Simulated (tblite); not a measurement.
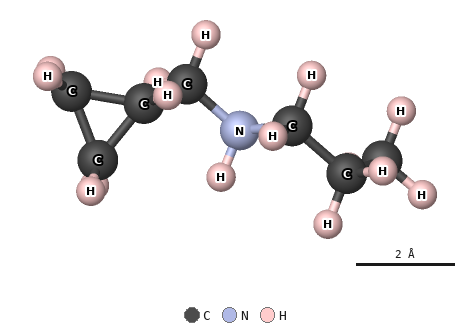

Figure 1. The input geometry (ball-and-stick view, seen at a tilt). Bond lengths as drawn: C–C 1.49 to 1.52 Å, C–H 1.08 to 1.11 Å, C–N 1.45 to 1.47 Å and H–N 1.03 Å.

**Geometry relaxation, with input and output: C7H15N (part 1 of 2)**

System: C7H15N.
Method: GFN2-xTB geometry optimisation, gas phase (tblite 0.8.0).

## Input file
```
{"job": {"xc": "GFN2-xTB", "basis": "xTB", "kind": "relax"}, "charge": 0, "multiplicity": 1}
C      3.374600     0.065400    -0.666800
C      2.479600    -0.178900     0.539800
C      1.128500     0.501900     0.464500
N      0.335800    -0.016100    -0.660900
C     -0.954200     0.636300    -0.810100
C     -1.932400     0.195300     0.228700
C     -3.387100     0.034600    -0.112700
C     -2.540100    -1.174800     0.187200
H      3.521900     1.137500    -0.823600
H      4.343500    -0.394800    -0.515600
H      2.925800    -0.359100    -1.576000
H      2.349200    -1.267000     0.687600
H      2.999400     0.187000     1.451800
H      0.600100     0.345200     1.407700
H      1.267000     1.593400     0.341900
H      0.189300    -1.024200    -0.524600
H     -1.331500     0.386200    -1.810700
H     -0.845800     1.723200    -0.801000
H     -1.703800     0.623200     1.209800
H     -4.113200     0.334400     0.639700
H     -3.711200     0.197200    -1.128200
H     -2.706200    -1.692800     1.124400
H     -2.293900    -1.825700    -0.633300
```

The first line tells a small driver script what to run in tblite; the rest is the geometry in Å.

Machine: 1 CPU thread, shared host.

Launch command:
```bash
OMP_NUM_THREADS=1 python <driver script> task.json out
```

## Log
```
step      E/eV     max force
  0    -694.61915    0.947
  1    -694.66141    0.365
  2    -694.67326    0.232
  3    -694.68543    0.174
  4    -694.68883    0.160
  5    -694.69209    0.168
  6    -694.69443    0.150
  7    -694.69674    0.131
  8    -694.69879    0.119
  9    -694.70058    0.086
 10    -694.70173    0.076
 11    -694.70248    0.055
 12    -694.70311    0.067
 13    -694.70373    0.056
 14    -694.70429    0.053
 15    -694.70480    0.051
 16    -694.70528    0.049
 17    -694.70570    0.039
 18    -694.70570    0.039
 19    -694.70588    0.029
 20    -694.70621    0.029
 21    -694.70634    0.037
 22    -694.70664    0.041
 23    -694.70685    0.040
 24    -694.70706    0.027
 25    -694.70725    0.029
 26    -694.70749    0.032
 27    -694.70778    0.035
 28    -694.70807    0.037
 29    -694.70833    0.036
 30    -694.70861    0.037
 31    -694.70891    0.041
 32    -694.70920    0.043
 33    -694.70944    0.043
 34    -694.70968    0.035
 35    -694.70993    0.034
 36    -694.71019    0.037
 37    -694.71045    0.045
 38    -694.71066    0.046
 39    -694.71083    0.027
 40    -694.71096    0.023
 41    -694.71106    0.022
 42    -694.71115    0.033
 43    -694.71126    0.031
 44    -694.71137    0.025
 45    -694.71149    0.028
 46    -694.71161    0.026
 47    -694.71172    0.027
 48    -694.71184    0.021
 49    -694.71194    0.021
 50    -694.71202    0.021
 51    -694.71208    0.022
 52    -694.71215    0.023
 53    -694.71224    0.022
 54    -694.71233    0.022
 55    -694.71241    0.021
 56    -694.71248    0.018
 57    -694.71254    0.015
 58    -694.71258    0.015
 59    -694.71262    0.012
 60    -694.71266    0.013
 61    -694.71269    0.014
 62    -694.71272    0.010
 63    -694.71274    0.010
 64    -694.71277    0.010
 65    -694.71279    0.012
 66    -694.71283    0.013
 67    -694.71287    0.013
 68    -694.71291    0.014
 69    -694.71294    0.013
 70    -694.71297    0.013
 71    -694.71300    0.011
 72    -694.71305    0.015
 73    -694.71311    0.015
 74    -694.71318    0.018
 75    -694.71325    0.020
 76    -694.71333    0.019
 77    -694.71343    0.022
 78    -694.71355    0.023
 79    -694.71365    0.021
 80    -694.71372    0.016
 81    -694.71376    0.013
 82    -694.71380    0.011
 83    -694.71382    0.009
 84    -694.71384    0.009
 85    -694.71386    0.011
 86    -694.71389    0.011
 87    -694.71391    0.013
 88    -694.71394    0.012
 89    -694.71398    0.014
 90    -694.71402    0.014
 91    -694.71409    0.022
 92    -694.71417    0.028
 93    -694.71423    0.022
 94    -694.71427    0.013
 95    -694.71430    0.014
 96    -694.71433    0.015
 97    -694.71437    0.018
 98    -694.71441    0.016
 99    -694.71445    0.015
100    -694.71449    0.014
101    -694.71453    0.022
102    -694.71458    0.023
103    -694.71463    0.015
104    -694.71468    0.016
105    -694.71474    0.019
106    -694.71480    0.018
107    -694.71487    0.016
108    -694.71492    0.012
109    -694.71495    0.013
110    -694.71498    0.013
111    -694.71501    0.011
112    -694.71503    0.010
113    -694.71505    0.010
114    -694.71507    0.011
115    -694.71509    0.008
116    -694.71510    0.009
117    -694.71511    0.007
118    -694.71512    0.008
119    -694.71513    0.008
120    -694.71514    0.006
121    -694.71515    0.005
122    -694.71515    0.006
123    -694.71516    0.009
124    -694.71517    0.009
125    -694.71519    0.009
126    -694.71520    0.007
127    -694.71521    0.007
128    -694.71522    0.007
129    -694.71522    0.005
130    -694.71523    0.005
131    -694.71523    0.003
```

## Trajectory as extended XYZ (Å, eV, eV/Å), 12 frames, from step=0 to step=131
```
23
Properties=species:S:1:pos:R:3:forces:R:3 step=0 energy=-694.61915
C     3.3746    0.0654   -0.6668   -0.2900   0.0960  -0.3890
C     2.4796   -0.1789    0.5398    0.5940  -0.3400   0.6550
C     1.1285    0.5019    0.4645   -0.3230   0.0780  -0.4930
N     0.3358   -0.0161   -0.6609    0.5420   0.2520   0.1840
C    -0.9542    0.6363   -0.8101    0.1430  -0.2920  -0.6590
C    -1.9324    0.1953    0.2287   -0.6250   0.2970   0.5580
C    -3.3871    0.0346   -0.1127    0.0000  -0.1280   0.4920
C    -2.5401   -1.1748    0.1872   -0.1680   0.2530   0.1430
H     3.5219    1.1375   -0.8236   -0.0540  -0.1930   0.0220
H     4.3435   -0.3948   -0.5156    0.1130  -0.0650   0.0200
H     2.9258   -0.3591   -1.5760    0.0930   0.1940   0.3440
H     2.3492   -1.2670    0.6876   -0.0520   0.3460  -0.1500
H     2.9994    0.1870    1.4518   -0.2350  -0.0950  -0.4090
H     0.6001    0.3452    1.4077   -0.0440   0.0110   0.3480
H     1.2670    1.5934    0.3419   -0.1000  -0.4160  -0.1570
H     0.1893   -1.0242   -0.5246    0.0570   0.4590  -0.0660
H    -1.3315    0.3862   -1.8107    0.0160  -0.1440   0.0250
H    -0.8458    1.7232   -0.8010    0.2470   0.0010   0.1620
H    -1.7038    0.6232    1.2098   -0.1860  -0.2510  -0.1650
H    -4.1132    0.3344    0.6397    0.1030  -0.0590  -0.2420
H    -3.7112    0.1972   -1.1282    0.0540   0.0220  -0.0020
H    -2.7062   -1.6928    1.1244    0.0340   0.0370  -0.1200
H    -2.2939   -1.8257   -0.6333    0.0820  -0.0620  -0.1020
23
Properties=species:S:1:pos:R:3:forces:R:3 step=11 energy=-694.70248
C     3.3650    0.0673   -0.6659   -0.0020   0.0040  -0.0040
C     2.4919   -0.1854    0.5546   -0.0110   0.0060   0.0080
C     1.1301    0.4994    0.4645   -0.0060  -0.0150   0.0210
N     0.3606    0.0014   -0.6596    0.0080   0.0230  -0.0310
C    -0.9443    0.6202   -0.8142   -0.0150  -0.0150  -0.0030
C    -1.9580    0.2162    0.2441    0.0460  -0.0300   0.0030
C    -3.4044    0.0359   -0.0978    0.0080   0.0040  -0.0170
C    -2.5530   -1.1613    0.1933    0.0380   0.0100   0.0010
H     3.5102    1.1340   -0.8150   -0.0060   0.0160  -0.0030
H     4.3392   -0.3976   -0.5331    0.0040  -0.0160  -0.0240
H     2.8952   -0.3441   -1.5537   -0.0230   0.0210  -0.0200
H     2.3419   -1.2610    0.6747   -0.0010  -0.0080   0.0170
H     2.9962    0.1847    1.4491    0.0300  -0.0100   0.0270
H     0.6126    0.3580    1.4295   -0.0100   0.0280   0.0110
H     1.2661    1.5761    0.3107    0.0150  -0.0420   0.0130
H     0.2413   -1.0054   -0.5767    0.0370   0.0210   0.0190
H    -1.3165    0.3374   -1.8037   -0.0360  -0.0170   0.0070
H    -0.7986    1.7059   -0.8050   -0.0320  -0.0360   0.0070
H    -1.7417    0.6065    1.2314    0.0000   0.0350  -0.0010
H    -4.1476    0.3309    0.6266   -0.0040   0.0090   0.0200
H    -3.7084    0.2026   -1.1192   -0.0040   0.0060  -0.0390
H    -2.7010   -1.6949    1.1208   -0.0280   0.0010  -0.0200
H    -2.2820   -1.7998   -0.6356   -0.0090   0.0060   0.0080
23
Properties=species:S:1:pos:R:3:forces:R:3 step=23 energy=-694.70685
C     3.3561    0.0692   -0.6676    0.0010   0.0070  -0.0090
C     2.4935   -0.1878    0.5596   -0.0010   0.0030   0.0060
C     1.1342    0.5023    0.4705   -0.0030  -0.0050   0.0160
N     0.3689    0.0078   -0.6585    0.0020   0.0030  -0.0130
C    -0.9431    0.6106   -0.8120   -0.0070   0.0000  -0.0090
C    -1.9555    0.2126    0.2488    0.0250  -0.0180  -0.0020
C    -3.4014    0.0374   -0.1027    0.0320   0.0240  -0.0050
C    -2.5544   -1.1619    0.1950   -0.0030   0.0130  -0.0050
H     3.5071    1.1367   -0.8052    0.0030   0.0150  -0.0060
H     4.3285   -0.4047   -0.5549   -0.0030  -0.0190  -0.0140
H     2.8698   -0.3257   -1.5542   -0.0140   0.0160  -0.0140
H     2.3430   -1.2632    0.6798   -0.0110  -0.0110   0.0030
H     3.0051    0.1778    1.4520    0.0160   0.0040   0.0210
H     0.6102    0.3654    1.4321   -0.0010   0.0090   0.0190
H     1.2791    1.5772    0.3177   -0.0020  -0.0100   0.0080
H     0.2653   -1.0008   -0.5828    0.0110  -0.0010   0.0120
H    -1.3188    0.3139   -1.7959   -0.0100  -0.0090  -0.0090
H    -0.8092    1.6972   -0.8136   -0.0140  -0.0070   0.0000
H    -1.7433    0.6143    1.2322    0.0000   0.0030   0.0130
H    -4.1439    0.3368    0.6216   -0.0050  -0.0050  -0.0100
H    -3.6989    0.2083   -1.1260   -0.0060  -0.0030  -0.0100
H    -2.7198   -1.6986    1.1170   -0.0030   0.0020   0.0040
H    -2.2773   -1.7980   -0.6333   -0.0080  -0.0100   0.0020
23
Properties=species:S:1:pos:R:3:forces:R:3 step=35 energy=-694.70993
C     3.3404    0.0773   -0.6763   -0.0040   0.0000   0.0130
C     2.4960   -0.1833    0.5651    0.0110   0.0000  -0.0030
C     1.1360    0.5088    0.4883    0.0150  -0.0130   0.0020
N     0.3790    0.0116   -0.6460    0.0280  -0.0020   0.0060
C    -0.9380    0.5982   -0.8129    0.0280  -0.0150  -0.0110
C    -1.9466    0.2014    0.2483   -0.0090   0.0220   0.0050
C    -3.3908    0.0441   -0.1142   -0.0090  -0.0020   0.0050
C    -2.5612   -1.1653    0.1946   -0.0120   0.0060   0.0060
H     3.5238    1.1430   -0.7924   -0.0010  -0.0120   0.0080
H     4.2987   -0.4323   -0.5992   -0.0160  -0.0010  -0.0110
H     2.8193   -0.2780   -1.5612    0.0000   0.0140   0.0200
H     2.3405   -1.2595    0.6817    0.0050   0.0180  -0.0110
H     3.0219    0.1725    1.4544   -0.0090   0.0110  -0.0210
H     0.6125    0.3653    1.4499    0.0080   0.0010  -0.0020
H     1.2784    1.5850    0.3425   -0.0080  -0.0190  -0.0070
H     0.2860   -0.9982   -0.5674   -0.0030   0.0110  -0.0060
H    -1.3086    0.2824   -1.7928    0.0070  -0.0060  -0.0220
H    -0.8214    1.6866   -0.8297    0.0140  -0.0100   0.0080
H    -1.7291    0.6026    1.2308   -0.0250   0.0010   0.0170
H    -4.1385    0.3512    0.6015   -0.0050   0.0010  -0.0180
H    -3.6731    0.2160   -1.1424   -0.0120  -0.0040   0.0230
H    -2.7405   -1.6879    1.1226   -0.0010  -0.0150  -0.0170
H    -2.2895   -1.8145   -0.6256   -0.0020   0.0110   0.0150
23
Properties=species:S:1:pos:R:3:forces:R:3 step=47 energy=-694.71172
C     3.3322    0.0869   -0.6819    0.0030   0.0010   0.0010
C     2.5056   -0.1783    0.5692   -0.0080   0.0010  -0.0010
C     1.1417    0.5041    0.4992   -0.0140   0.0010  -0.0020
N     0.3878    0.0010   -0.6334   -0.0050   0.0000  -0.0170
C    -0.9287    0.5842   -0.8100   -0.0080  -0.0020  -0.0050
C    -1.9491    0.2003    0.2480    0.0050  -0.0020  -0.0120
C    -3.3926    0.0489   -0.1218   -0.0030   0.0040   0.0010
C    -2.5727   -1.1635    0.1963    0.0240   0.0110   0.0030
H     3.5445    1.1491   -0.7767    0.0080  -0.0020   0.0040
H     4.2744   -0.4542   -0.6402    0.0060   0.0040  -0.0040
H     2.7789   -0.2300   -1.5614    0.0030   0.0020   0.0050
H     2.3548   -1.2542    0.6870    0.0150  -0.0100  -0.0030
H     3.0354    0.1822    1.4533    0.0110   0.0060  -0.0060
H     0.6200    0.3586    1.4609    0.0060  -0.0020   0.0150
H     1.2757    1.5804    0.3498   -0.0040   0.0020   0.0030
H     0.3018   -1.0092   -0.5596   -0.0140   0.0020   0.0150
H    -1.2911    0.2610   -1.7912   -0.0100  -0.0020   0.0040
H    -0.8107    1.6727   -0.8356    0.0070  -0.0140   0.0110
H    -1.7411    0.6070    1.2310   -0.0010  -0.0080  -0.0130
H    -4.1405    0.3661    0.5882   -0.0180   0.0000   0.0110
H    -3.6748    0.2148   -1.1503    0.0050   0.0070  -0.0130
H    -2.7599   -1.6884    1.1212    0.0000   0.0050  -0.0030
H    -2.2965   -1.8125   -0.6223   -0.0080  -0.0040   0.0050
```
